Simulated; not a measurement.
**NaI2: one candidate structure**

Aim: relax NaI2 from this start, 2H molybdenite type (P6_3/mmc, No. 194), and see where it ends.

Method: DFT PBE, scalar-relativistic, plane waves, PAW.

### 1 Starting point

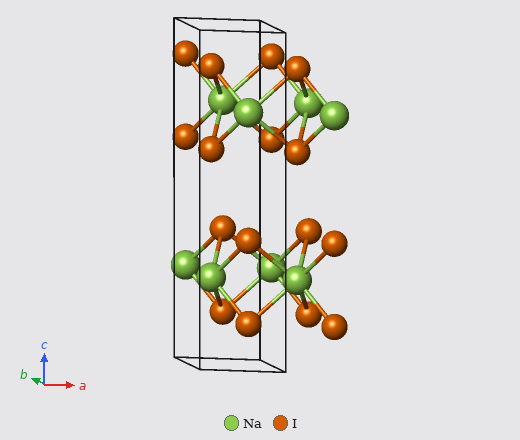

The starting structure, seen slightly off an axis (sodium green, iodine orange). 2×2×1 cells are drawn.

As a file:

```
CELL_PARAMETERS angstrom
3.89216 0.00000 0.00000
-1.94608 3.37071 0.00000
0.00000 0.00000 15.13892
ATOMIC_POSITIONS crystal
Na 0.33333 0.66667 0.25000
Na 0.66667 0.33333 0.75000
I 0.33333 0.66667 0.62750
I 0.66667 0.33333 0.12750
I 0.33333 0.66667 0.87250
I 0.66667 0.33333 0.37250
```

### 2 Quick check of gap, pressure and forces

input.yaml

```yaml
crystal:
  lattice:
    - [3.8921638451, 0.0, 0.0]
    - [-1.9460819226, 3.3707127656, 0.0]
    - [0.0, 0.0, 15.1389212999]
  atoms:
    - { symbol: Na, position: [0.3333333333, 0.6666666667, 0.25] }
    - { symbol: Na, position: [0.6666666667, 0.3333333333, 0.75] }
    - { symbol: I, position: [0.3333333333, 0.6666666667, 0.6275] }
    - { symbol: I, position: [0.6666666667, 0.3333333333, 0.1275] }
    - { symbol: I, position: [0.3333333333, 0.6666666667, 0.8725] }
    - { symbol: I, position: [0.6666666667, 0.3333333333, 0.3725] }
basis:
  ecutwfc: 420
kpoints:
  mp_grid: { grid: [6, 6, 2] }
hamiltonian:
  xc: pbe
scf:
  occupations: { method: gaussian, width: 0.1 }
  lower_state_search: "off"
output:
  forces: true
  stress: true
  eigenvalues: true
```

On the command line:

```sh
dft run input.yaml --threads 1 --pin off --max-ram 2560MiB --backend cpu --events-out ev --progress --plain --runs-dir out
```

What it wrote, cut to the lines that bear on the results:

```text
[...]
SCF converged after 7 iterations
Free energy (F): -33027.011414 eV
[...]
E sigma→0 (E₀):  -33026.988520 eV
Entropy (-TS):   -0.045787 eV (-7.631 meV/atom)
Fermi energy:    4.736538 eV
[...]
--- Forces (eV/Å), atoms counted from 1 ---
  atom   1  Na    -0.00000000    -0.00000000     0.00000000
  atom   2  Na     0.00000000     0.00000000    -0.00000000
  atom   3  I      0.00000000     0.00000000    -1.27092636
  atom   4  I     -0.00000000     0.00000000    -1.27092636
  atom   5  I      0.00000000    -0.00000000     1.27092636
  atom   6  I     -0.00000000    -0.00000000     1.27092636
[...]
--- Stress (GPa, compression-positive) ---
        3.867423      -0.000000       0.000000
       -0.000000       3.867423      -0.000000
        0.000000      -0.000000       7.867730
  P = ⅓ Tr σ = 5.2009 GPa (52.009 kbar)
--- Band table (eV; the first three rows and the last of 14) ---
[...]
```

Wall time 12 s (1 thread of Intel Xeon Platinum 8259CL at 2.50GHz (Skylake/Cascade Lake), shared host); peak memory 0.52 GiB.

The probe gives pressure 5.2 GPa, largest force 1.27 eV/Å, gap on this mesh none (metal). With stress or forces this large, a rough relaxation on a coarse mesh goes ahead of the careful one.

(Part 1 of 3 ends here.)
